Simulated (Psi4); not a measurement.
Geometry relaxation of HF (part 1 of 2)

The run: geometry relaxation of HF, SMILES F. Method and program: PBE/def2-SVPD, RKS (Psi4 1.11).

The geometry comes from this level: PBE0-D4/def2-TZVP.

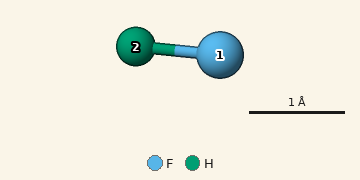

Figure 1. The structure as given in the input (ball-and-stick view, seen at a tilt; atoms are numbered from 1 in the order of the input). Bond lengths as drawn: F–H 0.92 Å.

## Input (job.py)
```python
import psi4

psi4.set_memory(1600000000)
psi4.set_num_threads(1)
psi4.core.set_output_file('fh.out', False)

m = psi4.geometry("""
0 1
F     -0.390000     0.144600    -0.196400
H      0.390000    -0.144600     0.196400
symmetry c1
""")

psi4.set_options(dict(basis='def2-SVPD', reference='rks'))

e = psi4.optimize("PBE", molecule=m)
print(f'PBE energy: {e:.10f} Eh')
print(m.to_string(dtype='xyz', units='Angstrom'))
```

Hardware: 1 thread of Intel Xeon @ 2.50GHz (Skylake/Cascade Lake), 12 GiB of memory available, shared host.

Command:
```bash
python job.py
```

## Log
```
gradient() will perform analytic gradient computation.

   => Loading Basis Set <=

    Name: DEF2-SVPD
    Role: ORBITAL
    Keyword: BASIS

         ---------------------------------------------------------
                                   SCF
                              RKS Reference
                        1 Threads,   1525 MiB Core
         ---------------------------------------------------------

  ==> Geometry <==

    Molecular point group: c1
    Full point group: C_inf_v

    Geometry (in Angstrom), charge = 0, multiplicity = 1:

       Center              X                  Y                   Z               Mass
    ------------   -----------------  -----------------  -----------------  -----------------
         F            0.000000000000    -0.000000000000    -0.046343560919    18.998403162730
         H           -0.000000000000     0.000000000000     0.873617568695     1.007825032230

  Running in c1 symmetry.

  Rotational constants: A = ************  B =     20.81232  C =     20.81232 [cm^-1]
  Rotational constants: A = ************  B = 623937.69066  C = 623937.69066 [MHz]
  Nuclear repulsion =    5.176952311050555

  Charge       = 0
  Multiplicity = 1
  Electrons    = 10
  Nalpha       = 5
  Nbeta        = 5

  ==> Algorithm <==

  SCF Algorithm Type is DF.
  DIIS enabled.
  MOM disabled.
  Fractional occupation disabled.
  Guess Type is SAD.
  Energy threshold   = 1.00e-08
  Density threshold  = 1.00e-08
  Integral threshold = 1.00e-12

  ==> Primary Basis <==

  Basis Set: DEF2-SVPD
    Blend: DEF2-SVPD
    Number of shells: 13
    Number of basis functions: 31
    Number of Cartesian functions: 33
    Spherical Harmonics?: true
    Max angular momentum: 2

  ==> DFT Potential <==

   => LibXC <=

    Version 7.1.2

   => Composite Functional: PBE <=

    PBE GGA Exchange-Correlation Functional

    Deriv               =              1
    GGA                 =           TRUE
    Meta                =          FALSE

    Exchange Hybrid     =          FALSE
    MP2 Hybrid          =          FALSE

   => Exchange Functionals <=

    1.0000     XC_GGA_X_PBE

   => Correlation Functionals <=

    1.0000     XC_GGA_C_PBE

   => LibXC Density Thresholds  <==

    XC_GGA_C_PBE:  1.00E-12
    XC_GGA_X_PBE:  1.00E-15

   => Molecular Quadrature <=

    Radial Scheme          =       TREUTLER
    Pruning Scheme         =           NONE
    Nuclear Scheme         =       TREUTLER

    Blocking Scheme        =         OCTREE
    BS radius alpha        =              1
    Pruning alpha          =              1
    Radial Points          =             75
    Spherical Points       =            302
    Total Points           =          44613
    Total Blocks           =            398
    Max Points             =            256
    Max Functions          =             31
    Weights Tolerance      =       1.00E-15

   => Loading Basis Set <=

    Name: (DEF2-SVPD AUX)
    Role: JKFIT
    Keyword: DF_BASIS_SCF

  ==> Integral Setup <==

  DFHelper Memory: AOs need 0.001 GiB; user supplied 1.078 GiB.
  SCF_SUBTYPE=INCORE selected. In-core MEM_DF algorithm will be used.
  Using in-core AOs.

  ==> MemDFJK: Density-Fitted J/K Matrices <==

    J tasked:                   Yes
    K tasked:                    No
    wK tasked:                   No
    Memory [MiB]:              1103
    Algorithm:                 Core
    Schwarz Cutoff:           1E-12
    Mask sparsity (%):       0.0000
    Fitting Condition:        1E-10

   => Auxiliary Basis Set <=

  Basis Set: (DEF2-SVPD AUX)
    Blend: DEF2-UNIVERSAL-JKFIT
    Number of shells: 31
    Number of basis functions: 95
    Number of Cartesian functions: 113
    Spherical Harmonics?: true
    Max angular momentum: 4

  Cached 100.0% of DFT collocation blocks in 0.040 [GiB].

  Minimum eigenvalue in the overlap matrix is 3.3225135786E-03.
  Reciprocal condition number of the overlap matrix is 8.8535357106E-04.
    Using symmetric orthogonalization.

  ==> Pre-Iterations <==

  SCF Guess: Superposition of Atomic Densities via on-the-fly atomic UHF (no occupation information).

   -------------------------
    Irrep   Nso     Nmo
   -------------------------
     A         31      31
   -------------------------
    Total      31      31
   -------------------------

  ==> Iterations <==

                           Total Energy        Delta E     RMS |[F,P]|

   @DF-RKS iter SAD:  -100.08445872472646   -1.00084e+02   0.00000e+00
   @DF-RKS iter   1:  -100.21767924937667   -1.33221e-01   1.38879e-02 DIIS/ADIIS
   @DF-RKS iter   2:  -100.00198952856263    2.15690e-01   2.97106e-02 DIIS/ADIIS
   @DF-RKS iter   3:  -100.27835985023422   -2.76370e-01   2.02963e-03 DIIS/ADIIS
   @DF-RKS iter   4:  -100.27951959871739   -1.15975e-03   1.04941e-04 DIIS/ADIIS
   @DF-RKS iter   5:  -100.27952311268325   -3.51397e-06   2.05800e-05 DIIS
   @DF-RKS iter   6:  -100.27952324216250   -1.29479e-07   8.58760e-07 DIIS
   @DF-RKS iter   7:  -100.27952324238102   -2.18520e-10   7.73962e-08 DIIS
   @DF-RKS iter   8:  -100.27952324238350   -2.48690e-12   8.93632e-10 DIIS
  Energy and wave function converged.

  ==> Post-Iterations <==

   Electrons on quadrature grid:
      Ntotal   =   10.0000000290 ; deviation = 2.903e-08

    Orbital Energies [Eh]
    ---------------------

    Doubly Occupied:

       1A    -24.272081     2A     -1.088748     3A     -0.496385
       4A     -0.356852     5A     -0.356852

    Virtual:

       6A     -0.015218     7A      0.135221     8A      0.136441
       9A      0.136441    10A      0.203085    11A      0.234316
      12A      0.234316    13A      0.318110    14A      0.537346
      15A      0.537346    16A      0.611939    17A      0.700223
      18A      0.700223    19A      0.990429    20A      1.271351
      21A      1.271351    22A      1.454671    23A      1.779774
      24A      1.779774    25A      1.890452    26A      2.276499
      27A      3.198106    28A      3.198107    29A      3.371919
      30A      3.371919    31A      4.285010

    Final Occupation by Irrep:
              A
    DOCC [     5 ]
    NA   [     5 ]
    NB   [     5 ]

  @DF-RKS Final Energy:  -100.27952324238350

   => Energetics <=

    Nuclear Repulsion Energy =              5.1769523110505551
    One-Electron Energy =                -150.1466041592286444
    Two-Electron Energy =                  55.3857405485463019
    DFT Exchange-Correlation Energy =     -10.6956119427516967
    Empirical Dispersion Energy =           0.0000000000000000
    VV10 Nonlocal Energy =                  0.0000000000000000
    Total Energy =                       -100.2795232423835046

Computation Completed

Properties will be evaluated at   0.000000,   0.000000,   0.000000 [a0]

Properties computed using the SCF density matrix

 Multipole Moments:

 ------------------------------------------------------------------------------------
     Multipole            Electronic (a.u.)      Nuclear  (a.u.)        Total (a.u.)
 ------------------------------------------------------------------------------------

 L = 1.  Multiply by 2.5417464519 to convert [e a0] to [Debye]
 Dipole X            :          0.0000000           -0.0000000            0.0000000
 Dipole Y            :          0.0000000            0.0000000            0.0000000
 Dipole Z            :         -0.1649084            0.8627082            0.6977998
 Magnitude           :                                                    0.6977998

 ------------------------------------------------------------------------------------

	total time  =          1 seconds =       0.02 minutes

         ------------------------------------------------------------
                                   SCF GRAD
         ------------------------------------------------------------

  ==> Geometry <==

    Molecular point group: c1
    Full point group: C_inf_v

    Geometry (in Angstrom), charge = 0, multiplicity = 1:

       Center              X                  Y                   Z               Mass
    ------------   -----------------  -----------------  -----------------  -----------------
         F            0.000000000000    -0.000000000000    -0.046343560919    18.998403162730
         H           -0.000000000000     0.000000000000     0.873617568695     1.007825032230

  Nuclear repulsion =    5.176952311050555

  ==> Basis Set <==

  Basis Set: DEF2-SVPD
    Blend: DEF2-SVPD
    Number of shells: 13
    Number of basis functions: 31
    Number of Cartesian functions: 33
    Spherical Harmonics?: true
    Max angular momentum: 2

  ==> DFJKGrad: Density-Fitted SCF Gradients <==

    Gradient:                    1
    J tasked:                  Yes
    K tasked:                   No
    wK tasked:                  No
    Integrals threads:           1
    Memory [MiB]:             1144
    Schwarz Cutoff:          1E-12
    Fitting Condition:       1E-10

   => Auxiliary Basis Set <=

  Basis Set: (DEF2-SVPD AUX)
    Blend: DEF2-UNIVERSAL-JKFIT
    Number of shells: 31
    Number of basis functions: 95
    Number of Cartesian functions: 113
    Spherical Harmonics?: true
    Max angular momentum: 4

   => Molecular Quadrature <=

    Radial Scheme          =       TREUTLER
    Pruning Scheme         =           NONE
    Nuclear Scheme         =       TREUTLER

    Blocking Scheme        =         OCTREE
    BS radius alpha        =              1
    Pruning alpha          =              1
    Radial Points          =             75
    Spherical Points       =            302
    Total Points           =          44613
    Total Blocks           =            398
    Max Points             =            256
    Max Functions          =             31
    Weights Tolerance      =       1.00E-15

  -Total Gradient:
     Atom            X                  Y                   Z
    ------   -----------------  -----------------  -----------------
       1        0.000000000000     0.000000000000     0.014074898939
       2        0.000000000000     0.000000000000    -0.014074686640

	total time  =          0 seconds =       0.00 minutes

    			-----------------------------------------

    			 OPTKING 3.0: for geometry optimizations

    			        with contributions from

    			-----------------------------------------

	                            ===> Fragment 1 <==

	 Z (Atomic Numbers)          Masses                          Geom
	       9.000000            18.998403          0.00000000 -0.00000000 -0.08757664
	       1.000000             1.007825         -0.00000000  0.00000000  1.65089794

	 - Coordinate -           - BOHR/RAD -       - ANG/DEG -
	 R(1,2)           =         1.738475           0.919961

	        --- Internal Coordinate Step in ANG or DEG, aJ/ANG or AJ/DEG ---
	-------------------------------------------------------------------------------
	           Coordinate      Previous         Force          Change          New
	           ----------      --------        ------          ------        ------
	               R(1,2)       0.91996        0.11596        0.01144       0.93140
	-------------------------------------------------------------------------------

	                                 ==> Convergence Check <==

	Measures of convergence in internal coordinates in au.

	Criteria marked as inactive (o), active & met (*), and active & unmet ( ).

	----------------------------------------------------------------------------------------------~
	   Step    Total Energy     Delta E     Max Force     RMS Force      Max Disp      RMS Disp   ~
	----------------------------------------------------------------------------------------------~
	  Convergence Criteria     1.00e-06 *    3.00e-04 *             o    1.20e-03 *             o~
	----------------------------------------------------------------------------------------------~
	     1    -100.27952324   -1.00e+02      1.41e-02      1.41e-02 o    2.16e-02      2.16e-02 o  ~
	----------------------------------------------------------------------------------------------

Next Geometry in Ang
	Fragment 1 (Ang)

	    F   0.0000000000  -0.0000000000  -0.0520648867
	    H  -0.0000000000   0.0000000000   0.8793388945

    Structure for next step:
    Molecular point group: c1
    Full point group: C_inf_v

    Geometry (in Angstrom), charge = 0, multiplicity = 1:

    F            0.000000000000    -0.000000000000    -0.046919990945
    H           -0.000000000000     0.000000000000     0.884483790200

gradient() will perform analytic gradient computation.

  ==> Geometry <==

    Molecular point group: c1
    Full point group: C_inf_v

    Geometry (in Angstrom), charge = 0, multiplicity = 1:

       Center              X                  Y                   Z               Mass
    ------------   -----------------  -----------------  -----------------  -----------------
         F            0.000000000000    -0.000000000000    -0.046919990945    18.998403162730
         H           -0.000000000000     0.000000000000     0.884483790200     1.007825032230

  Running in c1 symmetry.

  Rotational constants: A = ************  B =     20.30409  C =     20.30409 [cm^-1]
  Rotational constants: A = ************  B = 608701.23583  C = 608701.23583 [MHz]
  Nuclear repulsion =    5.113351472738518

  Charge       = 0
  Multiplicity = 1
  Electrons    = 10
  Nalpha       = 5
  Nbeta        = 5

  ==> Algorithm <==

  SCF Algorithm Type is DF.
  DIIS enabled.
  MOM disabled.
  Fractional occupation disabled.
  Guess Type is READ.
  Energy threshold   = 1.00e-08
  Density threshold  = 1.00e-08
  Integral threshold = 1.00e-12

   => Molecular Quadrature <=

    Radial Scheme          =       TREUTLER
    Pruning Scheme         =           NONE
    Nuclear Scheme         =       TREUTLER

    Blocking Scheme        =         OCTREE
    BS radius alpha        =              1
    Pruning alpha          =              1
    Radial Points          =             75
    Spherical Points       =            302
    Total Points           =          44614
    Total Blocks           =            396
    Max Points             =            256
    Max Functions          =             31
    Weights Tolerance      =       1.00E-15

   => Loading Basis Set <=

    Name: DEF2-SVPD
    Role: ORBITAL
    Keyword: BASIS

  Reading orbitals from file scr/fh.default.11073.180.npy, no projection.

   => Auxiliary Basis Set <=

  Basis Set: (DEF2-SVPD AUX)
    Blend: DEF2-UNIVERSAL-JKFIT
    Number of shells: 31
    Number of basis functions: 95
    Number of Cartesian functions: 113
    Spherical Harmonics?: true
    Max angular momentum: 4

  Cached 100.0% of DFT collocation blocks in 0.040 [GiB].

  Minimum eigenvalue in the overlap matrix is 3.3787129528E-03.
  Reciprocal condition number of the overlap matrix is 9.0212782356E-04.
    Using symmetric orthogonalization.

  ==> Pre-Iterations <==

  SCF Guess: Orbitals guess was supplied from a previous computation.
```

Time and hardware: the Psi4 run behind this (2 atoms in its input) took 6.3 s of wall time on one thread of Intel Xeon Platinum 8259CL (Skylake/Cascade Lake). The machine was shared with other jobs.
